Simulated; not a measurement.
**Two runs on CH₆ClSSi**

System: CH₆ClSSi, charge −1.
Method of run A: RKS r2SCAN0-D4/def2-TZVPPD.

The geometry comes from this level: PBE0-D4/def2-TZVPD. Text and figures count atoms from 1; the logs count them from 0 in places.

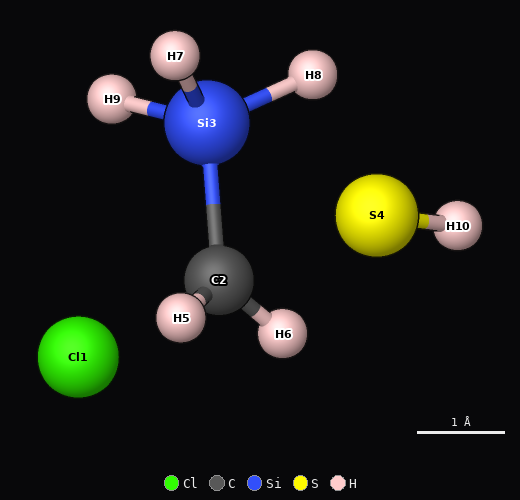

**Figure 1.** The structure as given in the input (ball-and-stick view, seen at a tilt; atoms are numbered from 1 in the order of the input).

Input file, run A:
```yaml
crystal:
  periodic: [false, false, false]
  atoms:
    - {symbol: Cl, position_ang: [-1.134108, -1.804881, -1.849984]}
    - {symbol: C, position_ang: [-0.786120, -0.340272, -0.166815]}
    - {symbol: Si, position_ang: [0.941831, 0.267317, -0.492026]}
    - {symbol: S, position_ang: [-0.627040, 1.217639, 1.744440]}
    - {symbol: H, position_ang: [-1.644114, 0.235180, -0.471881]}
    - {symbol: H, position_ang: [-0.989703, -1.110602, 0.557533]}
    - {symbol: H, position_ang: [0.981374, 1.725618, -0.787524]}
    - {symbol: H, position_ang: [1.887712, -0.080866, 0.604405]}
    - {symbol: H, position_ang: [1.518376, -0.386985, -1.712714]}
    - {symbol: H, position_ang: [-0.148207, 0.277751, 2.574566]}
basis:
  gaussian: {orbitals: "def2-TZVPPD.json"}
total_charge: -1
hamiltonian: {xc: {name: r2SCAN0}, dispersion: d4}
```

Command:
```bash
dft run in.yaml --threads 8 --pin off --events-out ev --progress --plain --max-ram 19148MiB
```

Hardware: 8 threads of Arm Neoverse V2, 23 GiB of memory available, shared host.

Output (run A):
```
Functional definition: r2SCAN0
  parameter a = 0.25
  parameter k0 = 0.174
  parameter k1 = 0.065
  parameter a1 = 4.9479
  exchange = (1 - a)*r2scan_x(k0 = k0, k1 = k1, a1 = a1) + a*exact_x
  correlation = r2scan_c
1540 factors; their error is unknown
mean field evaluation 1: about -32368.6088 eV, gradient 2.0e1 eV
mean field evaluation 2: about -32368.6901 eV, gradient 1.9e1 eV
mean field evaluation 4: about -32369.5624 eV, gradient 1.1e0 eV
mean field evaluation 8: about -32369.5622 eV, gradient 3.6e-2 eV
mean field evaluation 16: about -32369.6313 eV, gradient 6.4e-5 eV
mean field -32369.63126329 eV, -1189.5620080019 hartree, gradient 6.5e-5 eV, S^2 0.000000; 0 other end points of the search recorded, 0 dependent functions left out
reference -32369.63128413 eV, -1189.5620087677 hartree; 30, 30 occupied and 259, 259 virtual orbitals, 1540 factors
Total energy: -32369.71327104 eV, -1189.5650217309 hartree
```

The input of run B differs as follows (lines with − go, lines with + come):
```diff
-    - {symbol: Cl, position_ang: [-1.134108, -1.804881, -1.849984]}
-    - {symbol: C, position_ang: [-0.786120, -0.340272, -0.166815]}
-    - {symbol: Si, position_ang: [0.941831, 0.267317, -0.492026]}
-    - {symbol: S, position_ang: [-0.627040, 1.217639, 1.744440]}
-    - {symbol: H, position_ang: [-1.644114, 0.235180, -0.471881]}
-    - {symbol: H, position_ang: [-0.989703, -1.110602, 0.557533]}
-    - {symbol: H, position_ang: [0.981374, 1.725618, -0.787524]}
-    - {symbol: H, position_ang: [1.887712, -0.080866, 0.604405]}
-    - {symbol: H, position_ang: [1.518376, -0.386985, -1.712714]}
-    - {symbol: H, position_ang: [-0.148207, 0.277751, 2.574566]}
+    - {symbol: Cl, position_ang: [-1.073171, -1.770754, -1.778335]}
+    - {symbol: C, position_ang: [-0.833301, -0.574406, -0.417274]}
+    - {symbol: Si, position_ang: [0.859133, 0.306686, -0.382612]}
+    - {symbol: S, position_ang: [-0.279995, 1.391138, 1.783013]}
+    - {symbol: H, position_ang: [-1.637099, 0.152666, -0.505446]}
+    - {symbol: H, position_ang: [-0.994756, -1.133220, 0.501556]}
+    - {symbol: H, position_ang: [0.916792, 1.756321, -0.733554]}
+    - {symbol: H, position_ang: [1.873284, -0.195506, 0.587741]}
+    - {symbol: H, position_ang: [1.451440, -0.271008, -1.674364]}
+    - {symbol: H, position_ang: [-0.282328, 0.337983, 2.619274]}
```

What does this change do to the results?

With the same method and basis, run B lies 7.6 kcal/mol lower.

Output (run B):
```
Functional definition: r2SCAN0
  parameter a = 0.25
  parameter k0 = 0.174
  parameter k1 = 0.065
  parameter a1 = 4.9479
  exchange = (1 - a)*r2scan_x(k0 = k0, k1 = k1, a1 = a1) + a*exact_x
  correlation = r2scan_c
1540 factors; their error is unknown
mean field evaluation 1: about -32368.2334 eV, gradient 2.6e1 eV
mean field evaluation 2: about -32368.1373 eV, gradient 2.7e1 eV
mean field evaluation 4: about -32369.8874 eV, gradient 1.3e0 eV
mean field evaluation 8: about -32369.8892 eV, gradient 2.0e-2 eV
mean field evaluation 16: about -32369.9585 eV, gradient 6.5e-5 eV
mean field -32369.95854268 eV, -1189.5740352976 hartree, gradient 6.5e-5 eV, S^2 0.000000; 0 other end points of the search recorded, 0 dependent functions left out
reference -32369.95856486 eV, -1189.5740361126 hartree; 30, 30 occupied and 259, 259 virtual orbitals, 1540 factors
Total energy: -32370.04114532 eV, -1189.5770708886 hartree
```

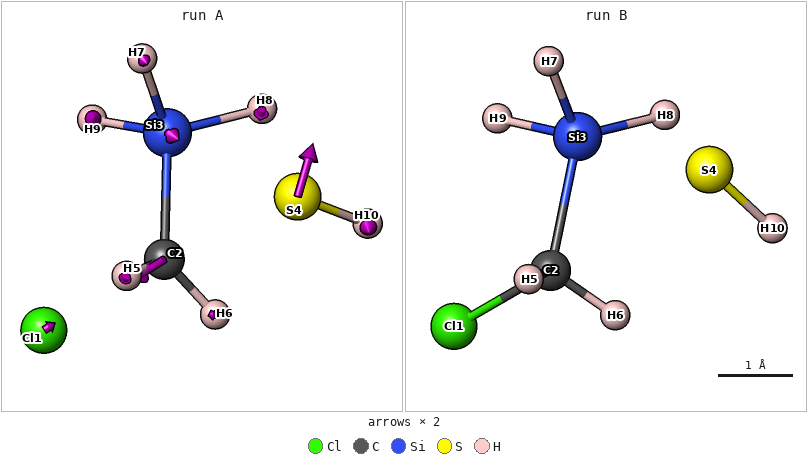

**Figure 2.** The two input geometries at one scale (ball-and-stick view, seen at a tilt). The pink arrows on the first give the shifts of the atoms after the best rigid fit, magnified 2 times. The largest move after the best rigid fit is that of S4, 0.39 Å. By element the largest moves are S 0.39 Å, C 0.35 Å, H 0.15 Å, Si 0.14 Å, Cl 0.10 Å. Among the contacts that change: Cl1–C2 2.258 → 1.828 Å, C2–Si3 1.860 → 1.908 Å, Si3–H9 1.500 → 1.534 Å, C2–H5 1.077 → 1.087 Å.

The two runs side by side:

| quantity | run A | run B |
| --- | --- | --- |
| outcome | converged | converged |
| total energy (hartree) | −1189.565022 | −1189.577071 |
| basis functions | 289 | 289 |
| wall time (shared host) | 3.9 s | 3.9 s |
